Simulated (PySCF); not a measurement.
## Geometry relaxation, with input and output: SiF2

The run: geometry relaxation of SiF2, SMILES F[Si]F. Method and program: TPSSh/6-31G**, RKS (PySCF 2.14.0).

The geometry comes from this level: PBE0-D4/def2-TZVP. Figures and captions count atoms from 1; the log counts them from 0 in places.

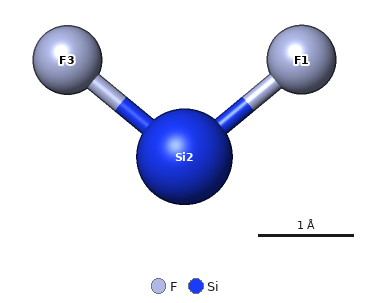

Fig. 1: The starting structure (ball-and-stick view, seen on its broad side; atoms are numbered from 1 in the order of the input).

Input (input.py):
```python
from pyscf import gto, dft
from pyscf.geomopt.geometric_solver import kernel as optimise

system = gto.M(
    atom='''
F    0.166300   1.246800   0.229400
Si  -0.594900  -0.046400  -0.330100
F    0.428600  -1.200400   0.100700
''',
    basis='6-31g**',
    charge=0,
    max_memory=1860,
    verbose=3,
    spin=0,
)

mf = dft.RKS(system)
mf.xc = 'tpssh'
mf.conv_tol = 1e-10
mf.grids.level = 4
converged, mol_eq = optimise(mf, maxsteps=60, convergence_set='GAU_TIGHT')
print('converged:', converged)
print(mol_eq.tostring())

mf.reset(mol_eq)
system = mol_eq
mf.kernel()
if not mf.converged:
    mf = mf.newton().run(mf.mo_coeff, mf.mo_occ)
e_tot = mf.e_tot
print('E = %.10f Eh' % e_tot)
```

Command:
```bash
OMP_NUM_THREADS=1 python input.py
```

Output:
```
#|     Arguments passed to driver run_optimizer():      |#
convergence_set           GAU_TIGHT
customengine              <pyscf.geomopt.geometric_solver.PySCFEngine object>
maxiter                   60
----------------------------------------------------------
Custom engine selected.
Bonds will be generated from interatomic distances less than 1.20 times sum of covalent radii
9 internal coordinates being used (instead of 9 Cartesians)
Internal coordinate system (atoms numbered from 1):
Distance 1-2
Distance 2-3
Angle 1-2-3
Translation-X 1-3
Translation-Y 1-3
Translation-Z 1-3
Rotation-A 1-3
Rotation-B 1-3
Rotation-C 1-3
<class 'geometric.internal.Distance'> : 2
<class 'geometric.internal.Angle'> : 1
<class 'geometric.internal.TranslationX'> : 1
<class 'geometric.internal.TranslationY'> : 1
<class 'geometric.internal.TranslationZ'> : 1
<class 'geometric.internal.RotationA'> : 1
<class 'geometric.internal.RotationB'> : 1
<class 'geometric.internal.RotationC'> : 1
> ===== Optimization Info: ====
> Job type: Energy minimization
> Maximum number of optimization cycles: 60
> Initial / maximum trust radius (Angstrom): 0.100 / 0.300
> Convergence Criteria:
> Will converge when all 5 criteria are reached:
>  |Delta-E| < 1.00e-06
>  RMS-Grad  < 1.00e-05
>  Max-Grad  < 1.50e-05
>  RMS-Disp  < 4.00e-05
>  Max-Disp  < 6.00e-05
> === End Optimization Info ===

Geometry optimization cycle 1
Cartesian coordinates (Angstrom)
 Atom        New coordinates             dX        dY        dZ
   F   0.166300   1.246800   0.229400    0.000000  0.000000  0.000000
  Si  -0.594900  -0.046400  -0.330100    0.000000  0.000000  0.000000
   F   0.428600  -1.200400   0.100700    0.000000  0.000000  0.000000

WARN: Mole.unit (angstrom) is changed to Bohr

converged SCF energy = -489.237941584099
--------------- RKS_Scanner gradients ---------------
         x                y                z
0 F    -0.0058295934    -0.0103532372    -0.0043357109
1 Si     0.0137227207     0.0010752110     0.0076141590
2 F    -0.0079284285     0.0092301966    -0.0032905767
----------------------------------------------
cycle 1: E = -489.237941584  dE = -489.238  norm(grad) = 0.0237971
Step    0 : Gradient = 1.374e-02/1.573e-02 (rms/max) Energy = -489.2379415841
Hessian Eigenvalues: 5.00000e-02 5.00000e-02 5.00000e-02 ... 2.50000e-01 5.09254e-01 5.09269e-01

Geometry optimization cycle 2
Cartesian coordinates (Angstrom)
 Atom        New coordinates             dX        dY        dZ
   F   0.167170   1.258979   0.231279    0.000870  0.012179  0.001879
  Si  -0.598343  -0.046264  -0.332068   -0.003443  0.000136 -0.001968
   F   0.432295  -1.211196   0.101174    0.003695 -0.010796  0.000474
converged SCF energy = -489.238334714835
--------------- RKS_Scanner gradients ---------------
         x                y                z
0 F    -0.0018504003    -0.0025927884    -0.0012980713
1 Si     0.0041866253     0.0003208146     0.0023215278
2 F    -0.0023735860     0.0022263019    -0.0010345426
----------------------------------------------
cycle 2: E = -489.238334715  dE = -0.000393131  norm(grad) = 0.00682
Step    1 : Displace = 9.958e-03/1.180e-02 (rms/max) Trust = 1.000e-01 (=) Grad = 3.938e-03/4.798e-03 (rms/max) E (change) = -489.2383347148 (-3.931e-04) Quality = 1.253
Hessian Eigenvalues: 4.99839e-02 5.00000e-02 5.00000e-02 ... 2.49444e-01 3.75454e-01 5.09261e-01

Geometry optimization cycle 3
Cartesian coordinates (Angstrom)
 Atom        New coordinates             dX        dY        dZ
   F   0.169220   1.261046   0.232631    0.002050  0.002066  0.001352
  Si  -0.601492  -0.045964  -0.333917   -0.003149  0.000301 -0.001850
   F   0.435023  -1.211569   0.102156    0.002729 -0.000372  0.000982
converged SCF energy = -489.238370472735
--------------- RKS_Scanner gradients ---------------
         x                y                z
0 F    -0.0001054053    -0.0001357593    -0.0000711017
1 Si     0.0002060940     0.0000037206     0.0001122757
2 F    -0.0001377409     0.0000826099    -0.0000509789
----------------------------------------------
cycle 3: E = -489.238370473  dE = -3.57579e-05  norm(grad) = 0.000343637
Step    2 : Displace = 3.155e-03/4.219e-03 (rms/max) Trust = 1.414e-01 (+) Grad = 1.984e-04/2.347e-04 (rms/max) E (change) = -489.2383704727 (-3.576e-05) Quality = 1.033
Hessian Eigenvalues: 4.98003e-02 5.00000e-02 5.00000e-02 ... 2.44972e-01 3.63776e-01 5.09261e-01

Geometry optimization cycle 4
Cartesian coordinates (Angstrom)
 Atom        New coordinates             dX        dY        dZ
   F   0.169614   1.261625   0.232901    0.000395  0.000579  0.000270
  Si  -0.601321  -0.045471  -0.333911    0.000171  0.000493  0.000006
   F   0.435724  -1.210955   0.102215    0.000700  0.000614  0.000060
converged SCF energy = -489.23837053979
--------------- RKS_Scanner gradients ---------------
         x                y                z
0 F    -0.0000072869    -0.0000139306    -0.0000038670
1 Si    -0.0000138575    -0.0000142866    -0.0000100173
2 F    -0.0000157429    -0.0000217176     0.0000041875
----------------------------------------------
cycle 4: E = -489.23837054  dE = -6.7055e-08  norm(grad) = 3.86733e-05
Step    3 : Displace = 1.943e-04/2.747e-04 (rms/max) Trust = 2.000e-01 (+) Grad = 2.233e-05/2.715e-05 (rms/max) E (change) = -489.2383705398 (-6.705e-08) Quality = 0.472
Hessian Eigenvalues: 2.56217e-02 5.00000e-02 5.00000e-02 ... 2.63076e-01 4.58807e-01 5.09264e-01

Geometry optimization cycle 5
Cartesian coordinates (Angstrom)
 Atom        New coordinates             dX        dY        dZ
   F   0.170150   1.262628   0.233287    0.000536  0.001003  0.000386
  Si  -0.600710  -0.044570  -0.333726    0.000611  0.000900  0.000185
   F   0.436792  -1.209872   0.102228    0.001068  0.001083  0.000013
converged SCF energy = -489.238370501595
--------------- RKS_Scanner gradients ---------------
         x                y                z
0 F     0.0000359483     0.0000389785     0.0000255812
1 Si    -0.0001101334    -0.0000227273    -0.0000635098
2 F     0.0000375389    -0.0000667176     0.0000282892
----------------------------------------------
cycle 5: E = -489.238370502  dE = 3.81951e-08  norm(grad) = 0.000163726
Step    4 : Displace = 8.649e-05/1.223e-04 (rms/max) Trust = 2.000e-01 (=) Grad = 9.453e-05/1.291e-04 (rms/max) E (change) = -489.2383705016 (+3.820e-08) Quality = -0.488
Hessian Eigenvalues: 3.53914e-03 5.00000e-02 5.00000e-02 ... 2.74684e-01 5.09258e-01 7.59427e-01

Geometry optimization cycle 6
Cartesian coordinates (Angstrom)
 Atom        New coordinates             dX        dY        dZ
   F   0.170946   1.264233   0.233873    0.000796  0.001606  0.000586
  Si  -0.599618  -0.043112  -0.333365    0.001092  0.001458  0.000361
   F   0.438439  -1.208133   0.102213    0.001648  0.001738 -0.000015
converged SCF energy = -489.238370462376
--------------- RKS_Scanner gradients ---------------
         x                y                z
0 F     0.0000569812     0.0000639558     0.0000397307
1 Si    -0.0001560511    -0.0000276254    -0.0000890655
2 F     0.0000627958    -0.0000875100     0.0000397327
----------------------------------------------
cycle 6: E = -489.238370462  dE = 3.9219e-08  norm(grad) = 0.000234827
Step    5 : Displace = 4.304e-05/6.065e-05 (rms/max) Trust = 4.324e-05 (-) Grad = 1.356e-04/1.818e-04 (rms/max) E (change) = -489.2383704624 (+3.922e-08) Quality = -0.197
Poor-quality step dominated by net translation/rotation detected; will project out net forces and torques past this point.
Hessian Eigenvalues: 2.84528e-04 5.00000e-02 5.00000e-02 ... 2.78531e-01 5.09241e-01 9.36012e-01

Geometry optimization cycle 7
Cartesian coordinates (Angstrom)
 Atom        New coordinates             dX        dY        dZ
   F   0.171527   1.265468   0.234308    0.000582  0.001234  0.000435
  Si  -0.598712  -0.041978  -0.333052    0.000906  0.001134  0.000314
   F   0.439677  -1.206785   0.102182    0.001238  0.001348 -0.000031
converged SCF energy = -489.238370470454
--------------- RKS_Scanner gradients ---------------
         x                y                z
0 F     0.0000467315     0.0000494503     0.0000321933
1 Si    -0.0001309693    -0.0000274872    -0.0000749270
2 F     0.0000482443    -0.0000736208     0.0000331298
----------------------------------------------
cycle 7: E = -489.23837047  dE = -8.07768e-09  norm(grad) = 0.000195021
Step    6 : Displace = 2.007e-05/2.657e-05 (rms/max) Trust = 2.152e-05 (-) Grad = 1.104e-04/1.393e-04 (rms/max) E (change) = -489.2383704705 (-8.078e-09) Quality = 0.041
Hessian Eigenvalues: 2.06798e-02 4.99961e-02 5.00000e-02 ... 7.92844e-02 2.89282e-01 5.09394e-01

Geometry optimization cycle 8
Cartesian coordinates (Angstrom)
 Atom        New coordinates             dX        dY        dZ
   F   0.171523   1.265463   0.234305   -0.000005 -0.000005 -0.000003
  Si  -0.598700  -0.041976  -0.333046    0.000011  0.000002  0.000006
   F   0.439670  -1.206782   0.102179   -0.000007  0.000004 -0.000003
converged SCF energy = -489.238370477606
--------------- RKS_Scanner gradients ---------------
         x                y                z
0 F     0.0000410904     0.0000415411     0.0000284145
1 Si    -0.0001183077    -0.0000261847    -0.0000682512
2 F     0.0000412223    -0.0000670037     0.0000302276
----------------------------------------------
cycle 8: E = -489.238370478  dE = -7.15215e-09  norm(grad) = 0.000175113
Step    7 : Displace = 1.002e-05/1.317e-05 (rms/max) Trust = 1.003e-05 (-) Grad = 9.865e-05/1.249e-04 (rms/max) E (change) = -489.2383704776 (-7.152e-09) Quality = 1.161
Hessian Eigenvalues: 2.09058e-02 4.99991e-02 5.00000e-02 ... 2.42557e-01 3.53177e-01 5.08097e-01

Geometry optimization cycle 9
Cartesian coordinates (Angstrom)
 Atom        New coordinates             dX        dY        dZ
   F   0.171517   1.265457   0.234301   -0.000006 -0.000006 -0.000004
  Si  -0.598685  -0.041974  -0.333037    0.000015  0.000002  0.000008
   F   0.439661  -1.206778   0.102174   -0.000009  0.000003 -0.000005
converged SCF energy = -489.23837048597
--------------- RKS_Scanner gradients ---------------
         x                y                z
0 F     0.0000336263     0.0000311018     0.0000231339
1 Si    -0.0001019945    -0.0000240390    -0.0000590503
2 F     0.0000323703    -0.0000586942     0.0000263001
----------------------------------------------
cycle 9: E = -489.238370486  dE = -8.36428e-09  norm(grad) = 0.000149283
Step    8 : Displace = 1.314e-05/1.776e-05 (rms/max) Trust = 1.419e-05 (+) Grad = 8.330e-05/1.060e-04 (rms/max) E (change) = -489.2383704860 (-8.364e-09) Quality = 1.247
Hessian Eigenvalues: 2.09059e-02 4.99991e-02 5.00000e-02 ... 2.41038e-01 3.59241e-01 5.08436e-01

Geometry optimization cycle 10
Cartesian coordinates (Angstrom)
 Atom        New coordinates             dX        dY        dZ
   F   0.171508   1.265451   0.234296   -0.000009 -0.000006 -0.000005
  Si  -0.598662  -0.041971  -0.333025    0.000022  0.000003  0.000012
   F   0.439647  -1.206776   0.102167   -0.000014  0.000002 -0.000007
converged SCF energy = -489.238370495778
--------------- RKS_Scanner gradients ---------------
         x                y                z
0 F     0.0000237535     0.0000179426     0.0000162606
1 Si    -0.0000796468    -0.0000221802    -0.0000466471
2 F     0.0000198902    -0.0000473672     0.0000207593
----------------------------------------------
cycle 10: E = -489.238370496  dE = -9.8085e-09  norm(grad) = 0.000115032
Step    9 : Displace = 1.851e-05/2.571e-05 (rms/max) Trust = 2.007e-05 (+) Grad = 6.262e-05/8.043e-05 (rms/max) E (change) = -489.2383704958 (-9.809e-09) Quality = 1.323
Hessian Eigenvalues: 2.09060e-02 4.99991e-02 5.00000e-02 ... 2.40513e-01 3.57234e-01 5.08344e-01

Geometry optimization cycle 11
Cartesian coordinates (Angstrom)
 Atom        New coordinates             dX        dY        dZ
   F   0.171496   1.265448   0.234289   -0.000012 -0.000003 -0.000006
  Si  -0.598629  -0.041964  -0.333007    0.000034  0.000007  0.000018
   F   0.439625  -1.206780   0.102156   -0.000022 -0.000004 -0.000012
converged SCF energy = -489.238370506269
--------------- RKS_Scanner gradients ---------------
         x                y                z
0 F     0.0000098468     0.0000006479     0.0000067229
1 Si    -0.0000491293    -0.0000188286    -0.0000296261
2 F     0.0000032685    -0.0000333744     0.0000132578
----------------------------------------------
cycle 11: E = -489.238370506  dE = -1.04901e-08  norm(grad) = 7.13358e-05
Step   10 : Displace = 2.722e-05/3.849e-05 (rms/max) Trust = 2.838e-05 (+) Grad = 3.474e-05/4.533e-05 (rms/max) E (change) = -489.2383705063 (-1.049e-08) Quality = 1.515
Hessian Eigenvalues: 2.09061e-02 4.99991e-02 5.00000e-02 ... 2.39853e-01 3.59093e-01 5.08318e-01

Geometry optimization cycle 12
Cartesian coordinates (Angstrom)
 Atom        New coordinates             dX        dY        dZ
   F   0.171504   1.265451   0.234298    0.000008  0.000003  0.000008
  Si  -0.598580  -0.041939  -0.332984    0.000049  0.000026  0.000023
   F   0.439565  -1.206814   0.102124   -0.000061 -0.000035 -0.000032
converged SCF energy = -489.238370515673
--------------- RKS_Scanner gradients ---------------
         x                y                z
0 F    -0.0000073720    -0.0000169180    -0.0000046436
1 Si    -0.0000116797    -0.0000152751    -0.0000088285
2 F    -0.0000170036    -0.0000192187     0.0000037796
----------------------------------------------
cycle 12: E = -489.238370516  dE = -9.40452e-09  norm(grad) = 3.85043e-05
Step   11 : Displace = 4.218e-05/5.674e-05 (rms/max) Trust = 4.014e-05 (+) Grad = 2.310e-06/2.813e-06 (rms/max) E (change) = -489.2383705157 (-9.405e-09) Quality = 2.659
Hessian Eigenvalues: 2.08964e-02 4.63667e-02 4.99991e-02 ... 2.43590e-01 3.70439e-01 5.08351e-01

Geometry optimization cycle 13
Cartesian coordinates (Angstrom)
 Atom        New coordinates             dX        dY        dZ
   F   0.171544   1.265439   0.234323    0.000041 -0.000012  0.000026
  Si  -0.598576  -0.041911  -0.332988    0.000004  0.000027 -0.000003
   F   0.439511  -1.206841   0.102099   -0.000053 -0.000027 -0.000025
converged SCF energy = -489.238370517803
--------------- RKS_Scanner gradients ---------------
         x                y                z
0 F    -0.0000095932    -0.0000189412    -0.0000063528
1 Si    -0.0000081753    -0.0000137306    -0.0000062193
2 F    -0.0000183226    -0.0000186390     0.0000028449
----------------------------------------------
cycle 13: E = -489.238370518  dE = -2.1297e-09  norm(grad) = 3.84243e-05
```

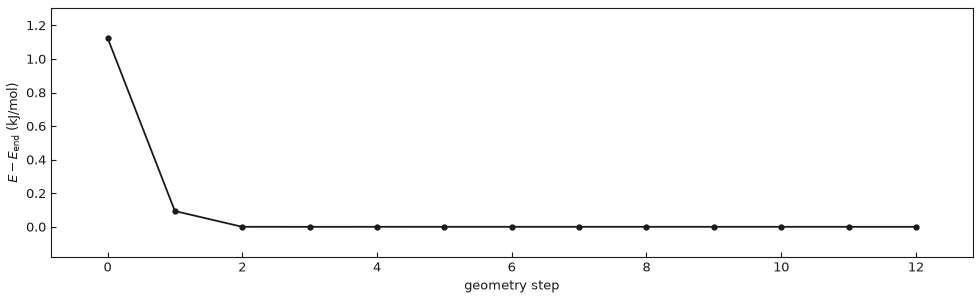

Fig. 2: Progress of the relaxation, step by step (steps are counted from 0). The largest moves after the best rigid fit, 0.014 Å, are those of F1 and F3. By element the largest moves are F 0.014 Å, Si 0.009 Å. Among the contacts that change: F1–Si2 1.602 → 1.620 Å. Over 12 geometry steps the energy falls by 1.13 kJ/mol. Largest force component: 0.71 eV/Å at the start, 0.00097 eV/Å at the end. (Atoms are counted from 1 in the order of the input.)

```
Step   12 : Displace = 5.824e-06/7.099e-06 (rms/max) Trust = 5.676e-05 (+) Grad = 2.481e-06/3.241e-06 (rms/max) E (change) = -489.2383705178 (-2.130e-09) Quality = 9.626
Hessian Eigenvalues: 2.08964e-02 4.63667e-02 4.99991e-02 ... 2.43590e-01 3.70439e-01 5.08351e-01
Converged! =D

converged: True
F           0.17154441        1.26543882        0.23432348
Si         -0.59857563       -0.04191113       -0.33298783
F           0.43951141       -1.20684081        0.10209917
converged SCF energy = -489.238370517823
E = -489.2383705178 Eh
```

Trajectory as extended XYZ (Å, eV, eV/Å), 13 frames, from step=0 to step=12:
```
3
Properties=species:S:1:pos:R:3:forces:R:3 step=0 energy=-13312.84259
F     0.1663    1.2468    0.2294    0.2998   0.5324   0.2230
Si   -0.5949   -0.0464   -0.3301   -0.7057  -0.0553  -0.3915
F     0.4286   -1.2004    0.1007    0.4077  -0.4746   0.1692
3
Properties=species:S:1:pos:R:3:forces:R:3 step=1 energy=-13312.85329
F     0.1672    1.2590    0.2313    0.0952   0.1333   0.0668
Si   -0.5983   -0.0463   -0.3321   -0.2153  -0.0165  -0.1194
F     0.4323   -1.2112    0.1012    0.1221  -0.1145   0.0532
3
Properties=species:S:1:pos:R:3:forces:R:3 step=2 energy=-13312.85427
F     0.1692    1.2610    0.2326    0.0054   0.0070   0.0037
Si   -0.6015   -0.0460   -0.3339   -0.0106  -0.0002  -0.0058
F     0.4350   -1.2116    0.1022    0.0071  -0.0042   0.0026
3
Properties=species:S:1:pos:R:3:forces:R:3 step=3 energy=-13312.85427
F     0.1696    1.2616    0.2329    0.0004   0.0007   0.0002
Si   -0.6013   -0.0455   -0.3339    0.0007   0.0007   0.0005
F     0.4357   -1.2110    0.1022    0.0008   0.0011  -0.0002
3
Properties=species:S:1:pos:R:3:forces:R:3 step=4 energy=-13312.85427
F     0.1701    1.2626    0.2333   -0.0018  -0.0020  -0.0013
Si   -0.6007   -0.0446   -0.3337    0.0057   0.0012   0.0033
F     0.4368   -1.2099    0.1022   -0.0019   0.0034  -0.0015
3
Properties=species:S:1:pos:R:3:forces:R:3 step=5 energy=-13312.85427
F     0.1709    1.2642    0.2339   -0.0029  -0.0033  -0.0020
Si   -0.5996   -0.0431   -0.3334    0.0080   0.0014   0.0046
F     0.4384   -1.2081    0.1022   -0.0032   0.0045  -0.0020
3
Properties=species:S:1:pos:R:3:forces:R:3 step=6 energy=-13312.85427
F     0.1715    1.2655    0.2343   -0.0024  -0.0025  -0.0017
Si   -0.5987   -0.0420   -0.3331    0.0067   0.0014   0.0039
F     0.4397   -1.2068    0.1022   -0.0025   0.0038  -0.0017
3
Properties=species:S:1:pos:R:3:forces:R:3 step=7 energy=-13312.85427
F     0.1715    1.2655    0.2343   -0.0021  -0.0021  -0.0015
Si   -0.5987   -0.0420   -0.3330    0.0061   0.0013   0.0035
F     0.4397   -1.2068    0.1022   -0.0021   0.0034  -0.0016
3
Properties=species:S:1:pos:R:3:forces:R:3 step=8 energy=-13312.85427
F     0.1715    1.2655    0.2343   -0.0017  -0.0016  -0.0012
Si   -0.5987   -0.0420   -0.3330    0.0052   0.0012   0.0030
F     0.4397   -1.2068    0.1022   -0.0017   0.0030  -0.0014
3
Properties=species:S:1:pos:R:3:forces:R:3 step=9 energy=-13312.85427
F     0.1715    1.2655    0.2343   -0.0012  -0.0009  -0.0008
Si   -0.5987   -0.0420   -0.3330    0.0041   0.0011   0.0024
F     0.4396   -1.2068    0.1022   -0.0010   0.0024  -0.0011
3
Properties=species:S:1:pos:R:3:forces:R:3 step=10 energy=-13312.85427
F     0.1715    1.2654    0.2343   -0.0005   0.0000  -0.0003
Si   -0.5986   -0.0420   -0.3330    0.0025   0.0010   0.0015
F     0.4396   -1.2068    0.1022   -0.0002   0.0017  -0.0007
3
Properties=species:S:1:pos:R:3:forces:R:3 step=11 energy=-13312.85427
F     0.1715    1.2655    0.2343    0.0004   0.0009   0.0002
Si   -0.5986   -0.0419   -0.3330    0.0006   0.0008   0.0005
F     0.4396   -1.2068    0.1021    0.0009   0.0010  -0.0002
3
Properties=species:S:1:pos:R:3:forces:R:3 step=12 energy=-13312.85427
F     0.1715    1.2654    0.2343    0.0005   0.0010   0.0003
Si   -0.5986   -0.0419   -0.3330    0.0004   0.0007   0.0003
F     0.4395   -1.2068    0.1021    0.0009   0.0010  -0.0001
```

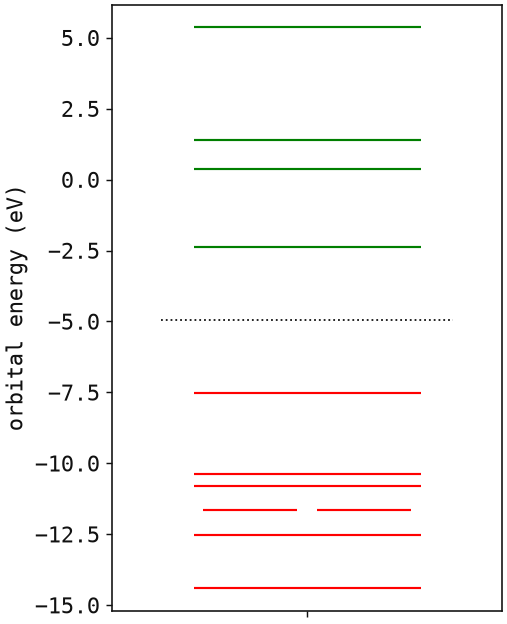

Fig. 3: Orbital energies near the frontier; the dotted line parts filled from empty levels, and levels within 0.02 eV of each other stand side by side. Highest filled −7.51 eV, lowest empty −2.39 eV, 5.12 eV apart.

Summary:

- outcome: converged
- total energy: −489.238371 hartree
- basis functions: 46
- HOMO: −7.51 eV
- LUMO: −2.39 eV
- dipole moment: 0.88 D
- hardware: 1 thread of Intel Xeon @ 2.70GHz, 189 GiB of memory available, shared host
- wall time: 86 s
- peak memory: 0.5 GiB
